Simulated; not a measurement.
# Run report: PtS2, single-point calculation

System: PtS2 (slab, 6 atoms in the cell).
Method: DFT, PBE, dispersion d3bj, paw_fr, spin-orbit coupling, PAW set soft_1.

The run did not end well.

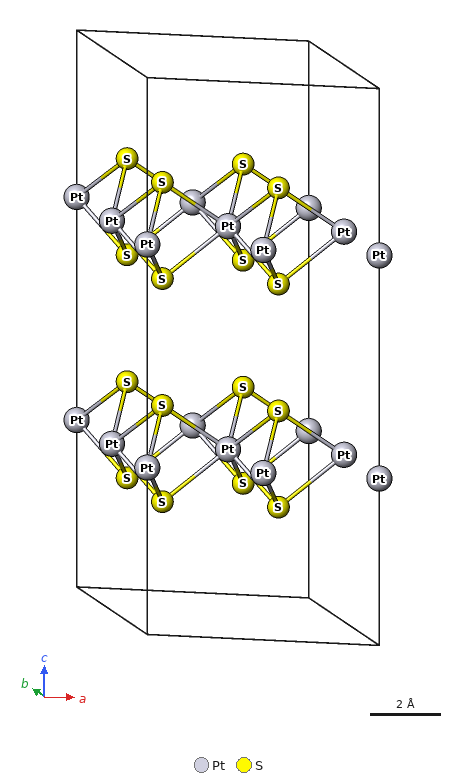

Fig. 1: The structure as given in the input (ball-and-stick view of the 2 × 2 repeat of the cell, with the vacuum cut short, seen slightly off an axis). An atom can appear more than once, as a periodic image. Near neighbours in the periodic cell (some may lie outside the picture): Pt has 6 S at 2.43 Å; S has 3 Pt at 2.43 Å.

What the run reported:

| quantity | value |
| --- | --- |
| outcome | stopped at the time limit |
| hardware | 1 thread of Arm Neoverse V1, 24 GiB of memory available, shared host |
| wall time | 79 s |
| peak memory | 1.4 GiB |

Diagnosis:

Settings chosen away from the usual ones: basis.ecutwfc set to 600 eV (from 420); hamiltonian.pseudopotentials set to {"kind": "paw_fr"}; magnetization set to {"noncollinear": true, "spin_orbit": true}. The run was cut off by its time limit, so the output is incomplete.

Input file:
```yaml
crystal:
  lattice:
    - [3.4284635896, 0.0, 0.0]
    - [-1.7142317948, 2.9691365645, 0.0]
    - [0.0, 0.0, 23.1690059799]
  atoms:
    - { symbol: Pt, position: [0.0, 0.0, 0.2553951387] }
    - { symbol: S, position: [0.3333333333, 0.6666666667, 0.3165652854] }
    - { symbol: S, position: [0.3333333333, 0.6666666667, 0.194224992] }
    - { symbol: Pt, position: [0.0, 0.0, 0.539157981] }
    - { symbol: S, position: [0.3333333333, 0.6666666667, 0.6003281277] }
    - { symbol: S, position: [0.3333333333, 0.6666666667, 0.4779878342] }
basis:
  ecutwfc: "600 eV"
kpoints:
  mp_grid: { grid: [12, 12, 1] }
hamiltonian:
  xc: pbe
  pseudopotentials: { kind: paw_fr, paw: { folder: soft_1 } }
  dispersion: d3bj
scf:
  occupations: { method: gaussian, width: 0.1 }
output:
  forces: true
  eigenvalues: true
efield:
  axis: 3
  dipole_correction: true
  ramp_width: 0.04
magnetization:
  noncollinear: true
  spin_orbit: true
```

Launched with:
```bash
dft run input.yaml --threads 1 --pin off --max-ram 3072MiB --backend cpu --events-out ev --progress --plain --runs-dir out
```

What the program printed:
```
Engine: dft, aarch64-unknown-linux-gnu
Pseudopotentials: kind: paw_fr
Pseudopotential: Pt, paw, valence charge 18, recommended cutoff 420 eV (normal), [file]
Pseudopotential: S, paw, valence charge 6, recommended cutoff 420 eV (normal), [file]
Functional definition: PBE
  parameter kappa = 0.804
  parameter beta = 0.06672455060314922
  exchange = pbe_x(kappa = kappa, mu = beta*pi^2/3)
  correlation = pbe_c(beta = beta)
non-collinear run that drives no moment, with spin-orbit: no starting moment large enough to seed its density (crystal.atoms[].spin), no starting occupations that ask for one, no magnetisation constraint and no magnetic field, so the semilocal B_xc is pinned to zero
Crystal: 6 atoms, lattice volume = 235.851 Å³
Basis set: ecut = 600 eV, 7797 PW (Γ), exchange–correlation on 60×60×384 points (8 copies of the dense FFT grid, shifted against one another)
Bands: 72, of which v1, the nominal top of the filled ones, is band 60 counted from 1 (59 counted from 0)
Symmetry: 6 space group operations + 6 with time reversal
k-points: 19 of 144 (time reversal used)
Projection manifold: j_resolved (fully-relativistic pseudo-atomic orbitals)
Non-local potential: Pt, projectors of the file, resolved by j, l = 0: 3, l = 1: 4, l = 2: 4, l = 3: 2
Non-local potential: S, projectors of the file, resolved by j, l = 0: 2, l = 1: 4, l = 2: 2
PAW form: soft (Blöchl's): semilocal exchange-correlation on the pseudo side does not see the compensation charge
PAW one-centre angular grid: Pt, 590 points (default); XC on 64 Gauss nodes
PAW one-centre angular grid: S, 110 points (default); XC on 64 Gauss nodes
Initial density: superposition of atomic densities (neutral atoms: chi_scale 0, normalization atom)
Initial wavefunctions: pseudopotential atomic-orbital guess
Functional: x = pbe(κ = 0.804, μ = 0.2195149727645171), c = pbe(β = 0.06672455060314922)
SCF iter   1: F=—  HF=-28730.170003 eV  |F-HF|=—  |Δ(HF+E_count)|=         —  Δρ=6.70e-2  dr2=1.60e1  dr2_m=0.00e0 (ungated)  ethr=3.10e-3  |M|=0.00e0 ∫|m|=0.00e0 μB  |m|>n=0.0e0 m-floor=0.0e0 τ_xc=0.0e0  β_m=1.00  p=0.000 e·Å  D=4.05e-8 V/Å  ΔV_dip=-0.00 eV  dr2_dipole=1.79e-5  V_vac-E_F(+/−)=4.53/4.53 eV  ⟨swp⟩=12.4  Hψ=8229  notcnv=0
efield: sawtooth ramp at fractional position 0.8773 (placed from the atoms, in the widest stretch of the axis that holds none; the zero of the levels goes with the place), width 0.0400; the density the first Hamiltonian is built on has a dipole p = 0.000 e·Å; the dipole correction subtracts the counter field D = 4.05e-8 V/Å, which shifts the + side's vacuum level by -0.00 eV against the − side's; the planar-averaged density in the ramp window peaks in size at 1.1e-6 e/Å³
preconditioner: auto → LDOS  [metal: Δε(μ)=0.040 eV  Ē_g=7.823 eV  σ=0.100 eV  W_gap=0.22  n_scr=34 (ndim 8)  ℏωp=16.0 eV  f_vac=0.473  D(μ)=5.84/eV (n_scr^D=20)  β→1.0]
spin=Noncollinear: LDOS preconditioning applied to the charge; magnetization (m_x, m_y, m_z) channels mix plain (no charge-response kernel on spin).
SCF iter   2: F=—  HF=-28727.979587 eV  |F-HF|=—  |Δ(HF+E_count)|=    2.19e0  Δρ=1.97e-2  dr2=1.76e0  dr2_m=0.00e0 (ungated)  ethr=3.10e-3  |M|=0.00e0 ∫|m|=0.00e0 μB  |m|>n=0.0e0 m-floor=0.0e0 τ_xc=0.0e0  β_m=0.97  p=-0.000 e·Å  D=-6.44e-5 V/Å  ΔV_dip=0.00 eV  dr2_dipole=4.70e-5  V_vac-E_F(+/−)=4.71/4.71 eV  ⟨swp⟩=3.0  Hψ=3130  notcnv=0  defer=68
SCF iter   3: F=—  HF=-28727.831890 eV  |F-HF|=—  |Δ(HF+E_count)|=   1.48e-1  Δρ=1.43e-2  dr2=5.98e-1  dr2_m=0.00e0 (ungated)  ethr=2.94e-3  |M|=0.00e0 ∫|m|=0.00e0 μB  |m|>n=0.0e0 m-floor=0.0e0 τ_xc=0.0e0  β_m=0.81  p=-0.000 e·Å  D=-7.68e-6 V/Å  ΔV_dip=0.00 eV  dr2_dipole=4.95e-5  V_vac-E_F(+/−)=5.03/5.03 eV  ⟨swp⟩=4.0  Hψ=2941  notcnv=0  defer=70
SCF iter   4: F=—  HF=-28727.677066 eV  |F-HF|=—  |Δ(HF+E_count)|=   1.55e-1  Δρ=2.16e-3  dr2=3.20e-2  dr2_m=0.00e0 (ungated)  ethr=9.96e-4  |M|=0.00e0 ∫|m|=0.00e0 μB  |m|>n=0.0e0 m-floor=0.0e0 τ_xc=0.0e0  β_m=0.74  p=-0.000 e·Å  D=-8.18e-5 V/Å  ΔV_dip=0.00 eV  dr2_dipole=2.75e-6  V_vac-E_F(+/−)=5.08/5.08 eV  ⟨swp⟩=3.8  Hψ=2942  notcnv=0  defer=74
```

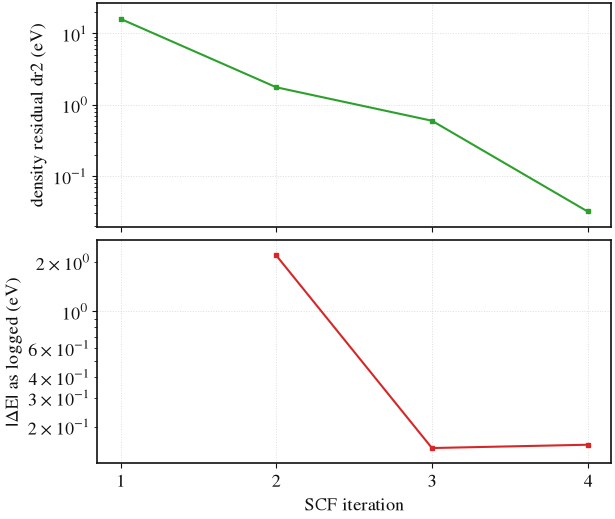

Fig. 2: Convergence of the self-consistent field: density residual dr2 and size of the energy change against the SCF iteration. The run ended after 4 iterations.

```
Error: SIGTERM received: cancelled by the caller after 4 completed SCF iterations
```
